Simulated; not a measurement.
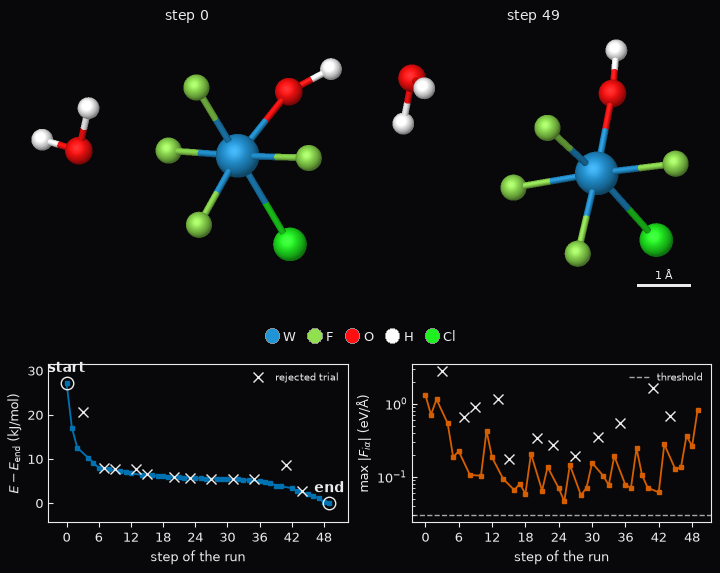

First and last geometry of a relaxation of WH₃O₂ClF₄, with the history of the run. Style: ball-and-stick. Shown at a tilt.

The run was meant to prepare an end point of a later path (reaction) calculation, from a guessed geometry; whether the relaxed structure still is that end point isn't judged here.

The calculation used an electronic-structure code, RHF/def2-SVP. Settings: no spin polarisation; force threshold 0.03 eV/Å; at most 50 steps.

Read the history and describe the run.

The relaxation stopped without meeting its thresholds, so the last structure isn't shown to be converged. It used up its limit of 50 steps. The largest move after the best rigid fit is that of an O atom, 1.52 Å. Largest moves by element: O 1.52 Å, H 1.22 Å, F 0.90 Å, W 0.45 Å, Cl 0.43 Å. Some distances before and after: O–W 3.156 → 3.991 Å, Cl–W 2.317 → 2.296 Å, O–W 1.811 → 1.795 Å, F–W 1.849 → 1.834 Å. Among the angles between lasting bonds that change: W–O–H 153.5° → 174.8°, F–W–F 97.2° → 86.9°, F–W–O 171.1° → 177.6°. Over 37 accepted moves (49 points after the start) the energy falls by 27.2 kJ/mol. Largest force component: 1.3 eV/Å at the start, 0.83 eV/Å at the end. The line search rejected the trial steps at points 3, 7, 9, 13, 15, 20, 23, 27 and more of the run, counted from 0.

Limits of the set-up: Hartree-Fock leaves out electron correlation.

Timing: the run behind this (11 atoms in its input) lasted 95 s of wall time on 4 threads of Intel Xeon at 2.6 GHz (Ice Lake), with a peak memory of 0.47 GiB. Command: `dft run input.yaml --threads 4 --pin off --max-ram 5120MiB --backend cpu --events-out ev --progress --plain --runs-dir out`. The host was shared with other jobs. The program was a development build.
